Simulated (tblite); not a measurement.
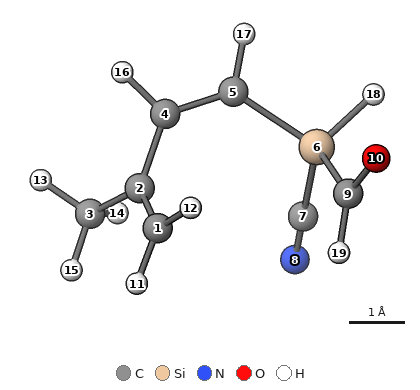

The structure as given in the input (ball-and-stick view, seen at a tilt; atoms are numbered from 1 in the order of the input). Bond lengths as drawn: C–C 1.34 to 1.49 Å, C–H 1.09 to 1.11 Å, C–N 1.16 Å, C–O 1.22 Å, C–Si 1.86 to 1.89 Å and H–Si 1.50 Å.

## Geometry relaxation of C7H9NOSi

- system: C7H9NOSi
- method: GFN2-xTB geometry optimisation, gas phase (tblite 0.8.0)

It belongs to a series of runs on one base structure; here: H on C replaced by isopropenyl.

### Log
```
step      E/eV     max force
  0    -765.38501    1.356
  1    -765.42763    2.887
  2    -765.46336    1.914
  3    -765.48281    1.332
  4    -765.50065    0.232
  5    -765.50681    0.187
  6    -765.51390    0.342
  7    -765.51778    0.168
  8    -765.52165    0.193
  9    -765.52560    0.237
 10    -765.52828    0.161
 11    -765.53044    0.130
 12    -765.53243    0.128
 13    -765.53495    0.180
 14    -765.53794    0.184
 15    -765.54076    0.130
 16    -765.54286    0.104
 17    -765.54477    0.118
 18    -765.54719    0.170
 19    -765.54990    0.184
 20    -765.55234    0.113
 21    -765.55445    0.113
 22    -765.55680    0.138
 23    -765.55998    0.207
 24    -765.56429    0.216
 25    -765.56928    0.145
 26    -765.57440    0.163
 27    -765.57958    0.176
 28    -765.58478    0.225
 29    -765.58917    0.149
 30    -765.59223    0.121
 31    -765.59423    0.096
 32    -765.59556    0.120
 33    -765.59636    0.076
 34    -765.59683    0.048
 35    -765.59720    0.048
 36    -765.59767    0.087
 37    -765.59822    0.090
 38    -765.59866    0.050
 39    -765.59895    0.033
 40    -765.59919    0.046
 41    -765.59951    0.075
 42    -765.59993    0.081
 43    -765.60032    0.057
 44    -765.60059    0.038
 45    -765.60077    0.035
 46    -765.60095    0.042
 47    -765.60115    0.040
 48    -765.60136    0.039
 49    -765.60158    0.037
 50    -765.60179    0.042
 51    -765.60199    0.039
 52    -765.60219    0.047
 53    -765.60239    0.035
 54    -765.60262    0.037
 55    -765.60283    0.031
 56    -765.60297    0.024
 57    -765.60307    0.023
 58    -765.60316    0.028
 59    -765.60326    0.028
 60    -765.60339    0.026
 61    -765.60354    0.034
 62    -765.60370    0.031
 63    -765.60384    0.033
 64    -765.60394    0.028
 65    -765.60401    0.025
 66    -765.60408    0.020
 67    -765.60415    0.021
 68    -765.60422    0.023
 69    -765.60430    0.022
 70    -765.60438    0.019
 71    -765.60446    0.026
 72    -765.60456    0.026
 73    -765.60465    0.024
 74    -765.60474    0.024
 75    -765.60485    0.031
 76    -765.60498    0.047
 77    -765.60512    0.035
 78    -765.60523    0.031
 79    -765.60530    0.019
 80    -765.60535    0.023
 81    -765.60542    0.023
 82    -765.60549    0.023
 83    -765.60556    0.032
 84    -765.60569    0.035
 85    -765.60587    0.048
 86    -765.60610    0.044
 87    -765.60631    0.031
 88    -765.60649    0.030
 89    -765.60667    0.041
 90    -765.60692    0.073
 91    -765.60723    0.082
 92    -765.60759    0.049
 93    -765.60784    0.030
 94    -765.60804    0.042
 95    -765.60828    0.054
 96    -765.60861    0.086
 97    -765.60895    0.099
 98    -765.60926    0.040
 99    -765.60952    0.052
100    -765.60982    0.074
101    -765.61012    0.092
102    -765.61041    0.053
103    -765.61057    0.064
104    -765.61070    0.048
105    -765.61077    0.022
106    -765.61083    0.037
107    -765.61089    0.023
108    -765.61099    0.026
109    -765.61111    0.040
110    -765.61121    0.028
111    -765.61131    0.033
112    -765.61142    0.026
113    -765.61160    0.039
114    -765.61185    0.032
115    -765.61207    0.025
116    -765.61217    0.027
117    -765.61221    0.020
118    -765.61224    0.017
119    -765.61229    0.013
120    -765.61236    0.015
121    -765.61242    0.025
122    -765.61250    0.031
123    -765.61261    0.033
124    -765.61279    0.032
125    -765.61303    0.033
126    -765.61322    0.030
127    -765.61332    0.027
128    -765.61338    0.020
129    -765.61345    0.018
130    -765.61352    0.021
131    -765.61358    0.028
132    -765.61363    0.025
133    -765.61367    0.016
134    -765.61371    0.016
135    -765.61375    0.017
136    -765.61380    0.021
137    -765.61384    0.013
138    -765.61388    0.016
139    -765.61391    0.014
140    -765.61393    0.016
141    -765.61395    0.015
142    -765.61396    0.007
```

### Trajectory as extended XYZ (Å, eV, eV/Å), 6 of the 143 frames kept, from step=0 to step=142
```
19
Properties=species:S:1:pos:R:3:forces:R:3 step=0 energy=-765.38501
C    -1.6600   -0.1080    0.8447   -0.2390   0.4250  -0.2070
C    -0.7318    0.8519    0.7558   -0.7610  -0.7350   0.0090
C    -1.0246    2.2457    0.3221   -0.7190   0.6600  -0.2870
C     0.6442    0.6056    1.1538    1.0880  -0.1380   0.5010
C     1.5367   -0.1875    0.5455   -0.2940   0.4720   0.3790
Si    1.3572   -1.1645   -1.0315    1.0170   0.6180  -0.6500
C     0.7497   -0.0795   -2.4570   -0.3750   0.3310  -0.5400
N     0.3658    0.5733   -3.3291    0.4160  -0.6400   0.9210
C     0.2158   -2.6404   -0.8323    0.2430  -1.0500   0.5840
O     0.5831   -3.6159   -0.1965   -0.7520   0.8530  -0.7270
H    -2.7029    0.0968    0.5691    0.6030  -0.1410   0.1710
H    -1.4569   -1.1022    1.2294    0.0690   0.2830  -0.1840
H    -0.8160    2.9676    1.1264    0.1280  -0.2710  -0.2700
H    -0.4328    2.5117   -0.5639   -0.0320  -0.0600   0.3120
H    -2.0921    2.3784    0.0522    0.5580  -0.2230   0.1510
H     0.9625    1.1442    2.0642   -0.1560  -0.1560  -0.4530
H     2.5368   -0.2696    0.9595   -0.1260   0.1050   0.1750
H     2.7359   -1.6414   -1.3658   -0.4810   0.1140  -0.0530
H    -0.7805   -2.5568   -1.3008   -0.1880  -0.4480   0.1670
19
Properties=species:S:1:pos:R:3:forces:R:3 step=28 energy=-765.58478
C    -1.5298   -0.1891    0.6496    0.0490   0.0090  -0.0480
C    -0.6721    0.8238    0.7029   -0.0450  -0.0170  -0.0010
C    -1.0200    2.2240    0.3020   -0.0550  -0.0500  -0.0140
C     0.7033    0.6644    1.1832    0.0120  -0.0610  -0.0260
C     1.6125   -0.1370    0.6306   -0.0250  -0.0660   0.0820
Si    1.3814   -1.1574   -0.9292    0.0530   0.1800  -0.1240
C     0.6027   -0.0606   -2.2375    0.0800  -0.0200  -0.0600
N     0.1819    0.6008   -3.0741   -0.0160  -0.0300   0.1270
C     0.1271   -2.5979   -0.7689   -0.0190  -0.0880   0.0400
O     0.3592   -3.6323   -0.1994    0.0380  -0.0360   0.0520
H    -2.5432   -0.0629    0.3094   -0.0040   0.0630  -0.0150
H    -1.2681   -1.1817    0.9742    0.0780  -0.0140   0.0330
H    -0.7671    2.9196    1.1026    0.0000   0.0070  -0.1030
H    -0.4499    2.4840   -0.5907    0.0020   0.0830   0.0650
H    -2.0768    2.3062    0.0717   -0.0610   0.0420   0.0030
H     0.9716    1.2936    2.0255   -0.0020  -0.0220   0.0190
H     2.5866   -0.1885    1.0960    0.1100   0.0120  -0.0010
H     2.6537   -1.6528   -1.4644   -0.0230   0.0150   0.0340
H    -0.8628   -2.4471   -1.2378   -0.1710  -0.0060  -0.0630
19
Properties=species:S:1:pos:R:3:forces:R:3 step=57 energy=-765.60307
C    -1.4645   -0.1978    0.5760    0.0020   0.0040  -0.0050
C    -0.6393    0.8400    0.6667   -0.0040   0.0030   0.0000
C    -1.0403    2.2338    0.2917    0.0040  -0.0010   0.0020
C     0.7292    0.6736    1.1683   -0.0090  -0.0020  -0.0090
C     1.6218   -0.1688    0.6476    0.0020  -0.0010   0.0090
Si    1.3666   -1.1686   -0.9251   -0.0040  -0.0050   0.0160
C     0.5862   -0.0309   -2.1862   -0.0210   0.0100   0.0000
N     0.1115    0.6877   -2.9418    0.0000   0.0070  -0.0090
C     0.1011   -2.6114   -0.7450   -0.0030  -0.0080   0.0040
O     0.3324   -3.6090   -0.1118   -0.0030  -0.0050   0.0080
H    -2.4757   -0.0893    0.2223    0.0100   0.0030   0.0030
H    -1.1710   -1.1833    0.8991   -0.0070   0.0090  -0.0060
H    -0.8030    2.9337    1.0914    0.0090  -0.0140   0.0070
H    -0.4899    2.5404   -0.5978   -0.0020   0.0040   0.0040
H    -2.1040    2.2859    0.0767    0.0090   0.0000  -0.0020
H     0.9966    1.3018    2.0123   -0.0110  -0.0120  -0.0140
H     2.5926   -0.2454    1.1216    0.0120   0.0130  -0.0100
H     2.6234   -1.6829   -1.4717    0.0130   0.0060   0.0070
H    -0.8835   -2.5004   -1.2487    0.0020  -0.0110  -0.0060
19
Properties=species:S:1:pos:R:3:forces:R:3 step=85 energy=-765.60587
C    -1.4709   -0.1822    0.5268    0.0050  -0.0050   0.0040
C    -0.6410    0.8474    0.6577   -0.0010   0.0020  -0.0320
C    -1.0297    2.2538    0.3174   -0.0010  -0.0060   0.0130
C     0.7258    0.6691    1.1579   -0.0130   0.0150   0.0010
C     1.6202   -0.1705    0.6355   -0.0140   0.0100   0.0130
Si    1.3529   -1.1799   -0.9271    0.0100  -0.0240  -0.0030
C     0.5427   -0.0368   -2.1644    0.0120  -0.0290   0.0110
N     0.0645    0.6967   -2.9028   -0.0230   0.0220  -0.0360
C     0.1228   -2.6520   -0.7258    0.0040  -0.0070   0.0090
O     0.3449   -3.5911   -0.0052   -0.0040   0.0050  -0.0050
H    -2.4778   -0.0592    0.1658    0.0110   0.0140   0.0040
H    -1.1872   -1.1784    0.8239   -0.0010  -0.0080  -0.0030
H    -0.7988    2.9268    1.1418    0.0120  -0.0020  -0.0030
H    -0.4645    2.5815   -0.5559   -0.0250   0.0050   0.0220
H    -2.0909    2.3194    0.0927    0.0210  -0.0020  -0.0140
H     0.9974    1.3003    1.9972   -0.0010   0.0070   0.0130
H     2.5957   -0.2318    1.1010    0.0080  -0.0200   0.0030
H     2.6105   -1.6822   -1.4870   -0.0060   0.0190  -0.0030
H    -0.8263   -2.6216   -1.3041    0.0070   0.0040   0.0060
19
Properties=species:S:1:pos:R:3:forces:R:3 step=114 energy=-765.61185
C    -1.4813   -0.0948    0.3743    0.0190   0.0230   0.0030
C    -0.6399    0.9024    0.6296   -0.0110  -0.0200   0.0090
C    -1.0001    2.3422    0.4238    0.0030  -0.0060   0.0070
C     0.7057    0.6584    1.1547    0.0050  -0.0090  -0.0120
C     1.5843   -0.1955    0.6270    0.0090  -0.0020  -0.0100
Si    1.3328   -1.1870   -0.9484    0.0120   0.0200  -0.0160
C     0.3955   -0.1495   -2.1914    0.0140  -0.0170   0.0190
N    -0.1535    0.4990   -2.9600   -0.0010  -0.0020   0.0020
C     0.2357   -2.7496   -0.6703    0.0050  -0.0090   0.0070
O     0.4430   -3.5382    0.2159   -0.0070  -0.0110  -0.0190
H    -2.4727    0.0863   -0.0044    0.0070  -0.0080   0.0000
H    -1.2252   -1.1222    0.5789   -0.0120   0.0230  -0.0050
H    -0.8033    2.9168    1.3278   -0.0030   0.0080  -0.0080
H    -0.3906    2.7568   -0.3793   -0.0070   0.0040   0.0130
H    -2.0471    2.4471    0.1549    0.0030  -0.0020  -0.0030
H     0.9806    1.2524    2.0208   -0.0110  -0.0040  -0.0180
H     2.5443   -0.3074    1.1164   -0.0050   0.0010   0.0020
H     2.6026   -1.5900   -1.5648   -0.0280   0.0070   0.0140
H    -0.6206   -2.9180   -1.3599    0.0080   0.0040   0.0150
19
Properties=species:S:1:pos:R:3:forces:R:3 step=142 energy=-765.61396
C    -1.4843   -0.0519    0.3260    0.0000  -0.0010   0.0000
C    -0.6405    0.9329    0.6174    0.0010   0.0000   0.0000
C    -1.0004    2.3792    0.4619    0.0010   0.0000   0.0000
C     0.7008    0.6696    1.1402    0.0020  -0.0010  -0.0010
C     1.5696   -0.2029    0.6261    0.0000   0.0000  -0.0020
Si    1.3307   -1.2079   -0.9417    0.0050  -0.0050   0.0010
C     0.3599   -0.2082   -2.1877    0.0010   0.0010  -0.0010
N    -0.2104    0.4107   -2.9650   -0.0010   0.0030  -0.0040
C     0.2747   -2.8001   -0.6646    0.0010  -0.0020   0.0050
O     0.5399   -3.6222    0.1741   -0.0010   0.0050  -0.0030
H    -2.4732    0.1432   -0.0514    0.0010   0.0000  -0.0030
H    -1.2333   -1.0862    0.4980   -0.0010  -0.0020   0.0030
H    -0.8421    2.9156    1.3966   -0.0030  -0.0030   0.0000
H    -0.3651    2.8341   -0.2978    0.0000   0.0010   0.0030
H    -2.0374    2.4900    0.1590    0.0000   0.0020   0.0000
H     0.9842    1.2692    1.9992   -0.0010  -0.0010   0.0000
H     2.5241   -0.3212    1.1250   -0.0030   0.0000  -0.0020
H     2.6087   -1.5814   -1.5562   -0.0040   0.0010   0.0000
H    -0.6154   -2.9532   -1.3135    0.0000   0.0010   0.0040
```

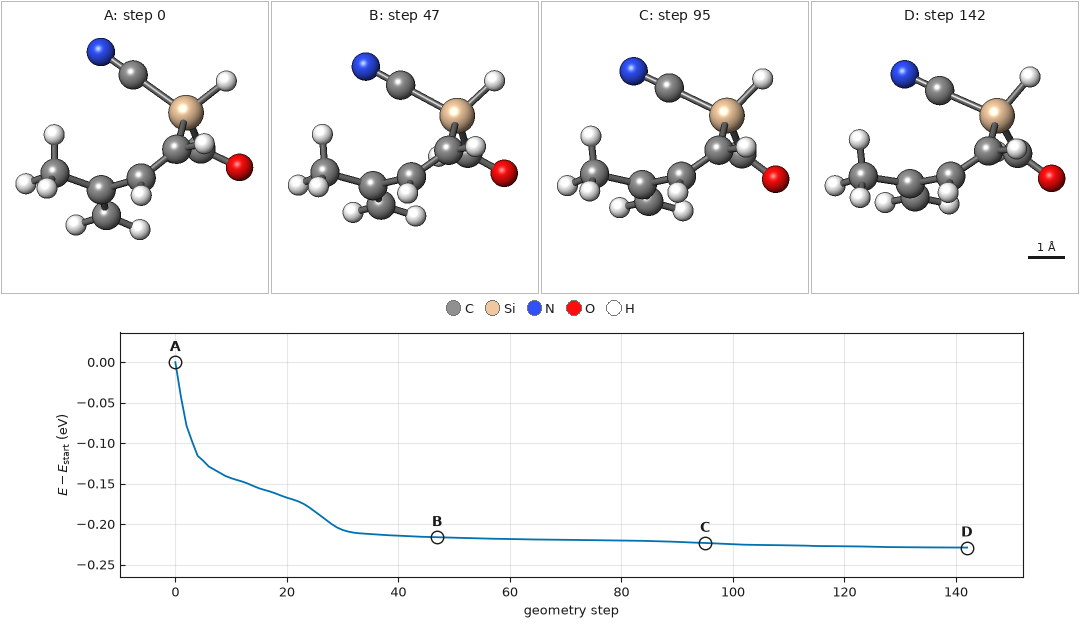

Frames of the relaxation (ball-and-stick view, seen at a tilt) above the curves, on which the letters mark them (steps are counted from 0).

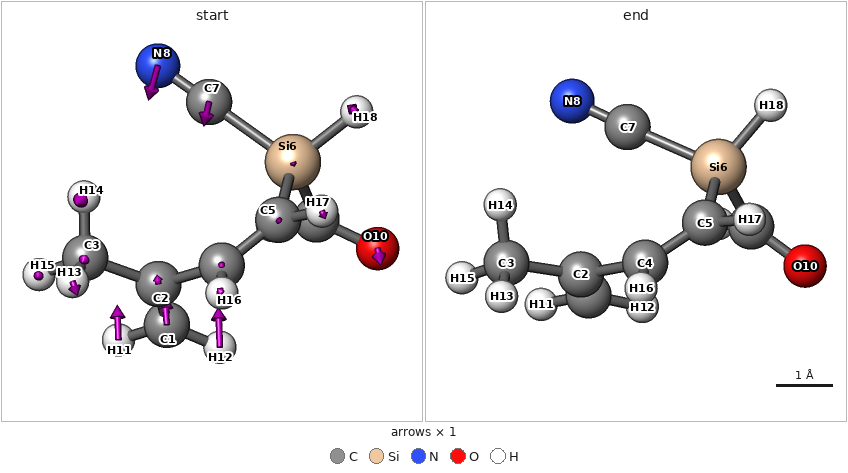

Before (left) and after (right) the relaxation, at one scale (ball-and-stick view, seen at a tilt). The pink arrows give the displacements, at true length. The largest move after the best rigid fit is that of H12, 0.77 Å. By element the largest moves are H 0.77 Å, N 0.70 Å, C 0.55 Å, O 0.35 Å, Si 0.09 Å. Distances before and after: Si6–C9 1.876 → 1.931 Å, Si6–H18 1.497 → 1.466 Å, C3–H15 1.109 → 1.086 Å, Si6–C7 1.892 → 1.869 Å. Among the angles that change: C5–Si6–H18 105.5° → 112.0°, C7–Si6–C9 109.6° → 104.6°, O10–C9–H19 123.6° → 119.3°. Over 142 geometry steps the energy falls by 0.229 eV. Largest force component: 1.1 eV/Å at the start, 0.005 eV/Å at the end. (Atoms are counted from 1 in the order of the input.)

This output came from the following input.

### Input file
```
{"job": {"kind": "relax", "xc": "GFN2-xTB", "basis": "xTB"}, "charge": 0, "multiplicity": 1}
C     -1.660000    -0.108000     0.844700
C     -0.731800     0.851900     0.755800
C     -1.024600     2.245700     0.322100
C      0.644200     0.605600     1.153800
C      1.536700    -0.187500     0.545500
Si     1.357200    -1.164500    -1.031500
C      0.749700    -0.079500    -2.457000
N      0.365800     0.573300    -3.329100
C      0.215800    -2.640400    -0.832300
O      0.583100    -3.615900    -0.196500
H     -2.702900     0.096800     0.569100
H     -1.456900    -1.102200     1.229400
H     -0.816000     2.967600     1.126400
H     -0.432800     2.511700    -0.563900
H     -2.092100     2.378400     0.052200
H      0.962500     1.144200     2.064200
H      2.536800    -0.269600     0.959500
H      2.735900    -1.641400    -1.365800
H     -0.780500    -2.556800    -1.300800
```

The first line tells a small driver script what to run in tblite; the rest is the geometry in Å.

Run as:
```bash
OMP_NUM_THREADS=1 python <driver script> task.json out
```

### Summary

- outcome: converged
- total energy: −765.6140 eV
- hardware: 1 CPU thread, shared host
- wall time: 3.9 s
- peak memory: 0.18 GiB

Hardware: one thread of Intel Xeon at 2.5 GHz. The machine was shared with other jobs.
